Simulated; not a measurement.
# RbCu: single-point calculation

- system: RbCu (2 atoms in the cell)
- method: DFT PBE, scalar-relativistic, plane waves, PAW, no spin polarisation

The structure was built on a prototype by a generator; it need not be a known phase. It belongs to a series of runs on one base structure; here: CuPt (L1_1) type (R-3m, No. 166). Figures and captions count atoms from 1; the log counts them from 0 in places.

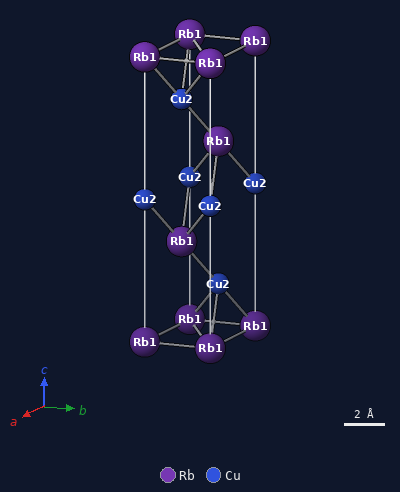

Fig. 1: The structure as given in the input (ball-and-stick view of the cell 3 times as large as that of the calculation, set on its symmetry axes, seen at an oblique angle; atoms are numbered from 1 in the order of the input).

The input
```yaml
crystal:
  lattice:
    - [1.6787645774, 0.9692351807, 5.3471760613]
    - [-1.6787645774, 0.9692351807, 5.3471760613]
    - [0.0, -1.9384703613, 5.3471760613]
  atoms:
    - { symbol: Rb, position: [0.0, 0.0, 0.0] }
    - { symbol: Cu, position: [0.5, 0.5, 0.5] }
basis:
  ecutwfc: 420
kpoints:
  mp_grid: { grid: [6, 6, 6] }
hamiltonian:
  xc: pbe
scf:
  occupations: { method: gaussian, width: 0.1 }
  lower_state_search: "off"
output:
  forces: true
  stress: true
  eigenvalues: true
```

Run on 1 thread of AMD EPYC (Zen 5), 24 GiB of memory available, shared host.

Launch command:
```bash
dft run input.yaml --threads 1 --pin off --max-ram 2560MiB --backend cpu --events-out ev --progress --plain --runs-dir out
```

Log
```
basis.fft_grid_basis auto: the FFT boxes are laid along the combinations [[1, 0, -1], [0, 1, -1], [0, 0, 1]] of the cell's own vectors, 3.358, 3.358 and 5.688 Å long. The dense box has 24×24×40 points. Along the cell's own vectors, as sized, it would have 40×40×40, 2.78 times as many. Of the 12 symmetry operations that the crystal satisfies within crystal.symmetry.tolerance (time reversal apart; of a slab, those that keep its plane) the dense box along the cell's own vectors carries 12, and the one as laid loses 8 of those. basis.fft_grid_basis: typed keeps the cell's own vectors: state it where this run's energies or levels are differenced outside the engine with another run's, or held beside a run that keeps those vectors.
Engine: dft, x86_64-unknown-linux-gnu
Pseudopotentials: kind: paw
Pseudopotential: Rb, paw, valence charge 9, recommended cutoff 420 eV (normal), Rb.paw
Pseudopotential: Cu, paw, valence charge 19, recommended cutoff 420 eV (normal), Cu.paw
Functional definition: PBE
  parameter kappa = 0.804
  parameter beta = 0.06672455060314922
  exchange = pbe_x(kappa = kappa, mu = beta*pi^2/3)
  correlation = pbe_c(beta = beta)
Crystal: 2 atoms, lattice volume = 52.203 Å³
Basis set: ecut = 420 eV, 1031 PW (Γ), FFT grids on a1−a3, a2−a3, a3, exchange–correlation on 48×48×80 points (8 copies of the dense FFT grid, shifted against one another)
Bands: 18, of which v1, the nominal top of the filled ones, is band 14 counted from 1 (13 counted from 0)
Symmetry: 12 space group operations
Space group: R-3m (ITA 166), of the structure as read, at distance tolerance 3.7e-5 Å
k-points: 32 of 216
Non-local potential: Rb, projectors of the file, l = 0: 3, l = 1: 2, l = 2: 2
Non-local potential: Cu, projectors of the file, l = 0: 3, l = 1: 2, l = 2: 3, l = 3: 1
PAW form: soft (Blöchl's): semilocal exchange-correlation on the pseudo side does not see the compensation charge
PAW one-centre angular grid: Rb, 110 points (default); XC on 64 Gauss nodes
PAW one-centre angular grid: Cu, 590 points (default); XC on 64 Gauss nodes
Initial density: superposition of atomic densities (neutral atoms: chi_scale 0, normalization atom), corrected by the library's trained network
Initial wavefunctions: pseudopotential atomic-orbital guess
Functional: x = pbe(κ = 0.804, μ = 0.2195149727645171), c = pbe(β = 0.06672455060314922)
SCF iter   1: F=—  HF=-9890.738263 eV  |F-HF|=—  |Δ(HF+E_count)|=         —  Δρ=3.70e-3  dr2=1.72e-2  ethr=1.77e-3  ⟨swp⟩=6.1  Hψ=3073  notcnv=0
preconditioner: auto → Kerker (q_TF=auto, 2.459 Å⁻¹)  [metal: Δε(μ)=0.097 eV  Ē_g=8.792 eV  σ=0.100 eV  W_gap=0.50  n_scr=16 (ndim 8)  ℏωp=21.8 eV  f_vac=0.000  D(μ)=0.85/eV (n_scr^D=2)]
SCF iter   2: F=—  HF=-9890.738148 eV  |F-HF|=—  |Δ(HF+E_count)|=   1.16e-4  Δρ=4.29e-3  dr2=7.76e-3  ethr=6.16e-5  ⟨swp⟩=2.0  Hψ=1003  notcnv=0
preconditioner: auto → none  [insulator: Δε(μ)=0.111 eV  Ē_g=8.737 eV  σ=0.100 eV  W_gap=0.54  n_scr=16 (ndim 8)  ℏωp=21.8 eV  f_vac=0.000  D(μ)=0.77/eV (n_scr^D=2)  ε∞_Penn≈7.2]
SCF iter   3: F=—  HF=-9890.736166 eV  |F-HF|=—  |Δ(HF+E_count)|=   1.98e-3  Δρ=1.82e-3  dr2=2.04e-3  ethr=2.77e-5  ⟨swp⟩=2.3  Hψ=733  notcnv=0
SCF iter   4: F=—  HF=-9890.735505 eV  |F-HF|=—  |Δ(HF+E_count)|=   6.61e-4  Δρ=1.88e-4  dr2=1.80e-5  ethr=7.28e-6  ⟨swp⟩=2.0  Hψ=769  notcnv=0
SCF iter   5: F=—  HF=-9890.735535 eV  |F-HF|=—  |Δ(HF+E_count)|=   3.02e-5  Δρ=1.37e-4  dr2=1.18e-5  ethr=6.44e-8  ⟨swp⟩=2.0  Hψ=899  notcnv=0
SCF iter   6: F=—  HF=-9890.735532 eV  |F-HF|=—  |Δ(HF+E_count)|=   2.82e-6  Δρ=3.10e-5  dr2=4.91e-7  ethr=4.21e-8  ⟨swp⟩=1.7  Hψ=622  notcnv=0
SCF iter   7: F=-9890.735532 eV  HF=-9890.735532 eV  |F-HF|=6.29e-10  |Δ(HF+E_count)|=   6.73e-8  Δρ=1.58e-6  dr2=9.55e-10  ethr=3.57e-10  ⟨swp⟩=6.2  Hψ=2686  notcnv=0
SCF 1 converged in 7 iterations: F = -9890.735532 eV  dr2 = 9.55e-10
  greatest PAW one-centre occupation: 1.000 electrons in one spin orbital (limit 2), on the Cu atom at site 1 (counted from 0), in its partial waves of l = 0
SCF converged after 7 iterations
Free energy (F): -9890.735532 eV
Harris-Foulkes:  -9890.735532 eV  (|F-HF|=6.29e-10)
Internal energy: -9890.731960 eV  (E = F + TS)
E sigma→0 (E₀):  -9890.733746 eV
Entropy (-TS):   -0.003572 eV (-1.786 meV/atom)
Fermi energy:    8.539476 eV
--- Per-component energies (eV) ---
  E_band       = -555.482662
  E_kinetic    = 494.539221
  E_local      = -6254.721124  (includes V_loc(G=0)·N_el)
  E_nonlocal   = 570.810020
  E_hartree    = 2693.183982
  E_xc         = -218.512823
  E_vxc        = -250.251897  (∫ρ·V_xc dr)
  E_paw        = -4288.117994  (= ΣΔE_a)
  E_vpaw       = -502.226764  (= ΣTr[D̂ρ^β])
  E_aug_tail   = 0.000293  (compensation charges beyond the density's cutoff)
  E_ewald      = -2887.913535
  E_smearing   = -0.003572  (= −TS)
  E_closure    = -0.000000  (closes the sum)
  Σ components = -9890.735532   (vs F -9890.735532, Δ=0.00e0)
--- Forces (eV/Å), atoms counted from 1 ---
  atom   1  Rb     0.00000000     0.00000000    -0.00000000
  atom   2  Cu     0.00000000     0.00000000     0.00000000
  max |Σ_I F_I| component: 5.05e-29 eV/Å
--- Stress (GPa, compression-positive) ---
        5.117984       0.000000      -0.000000
        0.000000       5.117984      -0.000000
        0.000000      -0.000000       0.823921
  P = ⅓ Tr σ = 3.6866 GPa (36.866 kbar)
--- Band table (eV; the first three rows and the last of 32) ---
  k-point 0: bands = ["-103.0978", "-60.6253", "-60.4244", "-60.4244", "-20.4087", "-4.4039", "-3.4633", "-3.4633", "4.0230", "6.2853", "6.7633", "6.7633", "6.7808", "6.7808", "9.7678", "10.8780", "13.8563", "13.8563"]
  k-point 1: bands = ["-103.0978", "-60.6252", "-60.4249", "-60.4246", "-20.3231", "-4.2927", "-4.0926", "-3.5916", "4.6392", "6.3935", "6.6992", "6.7240", "6.7640", "6.8606", "10.2450", "10.9477", "12.7381", "14.7678"]
  k-point 2: bands = ["-103.0978", "-60.6251", "-60.4260", "-60.4248", "-20.1447", "-5.1662", "-4.0561", "-3.8343", "6.0663", "6.5104", "6.5738", "6.7482", "6.8338", "7.0472", "9.5741", "10.6063", "12.5355", "14.5899"]
  k-point 31: bands = ["-103.0978", "-60.6253", "-60.4244", "-60.4244", "-20.4074", "-4.5003", "-3.4649", "-3.4649", "5.1947", "6.5679", "6.7838", "6.7838", "6.7952", "6.7952", "7.2987", "11.5299", "13.6969", "13.6969"]
```

Results in brief

- outcome: converged
- space group (tolerance 0.01 Å): R-3m (166)
- electrons treated: 28
- free energy: −9890.7355 eV
- Fermi energy: 8.539 eV
- gap on the k-point mesh: none (metallic)
- pressure: 3.69 GPa
- largest force (length of the vector): under 0.001 eV/Å
- wall time: 0.62 s
- peak memory: 0.35 GiB
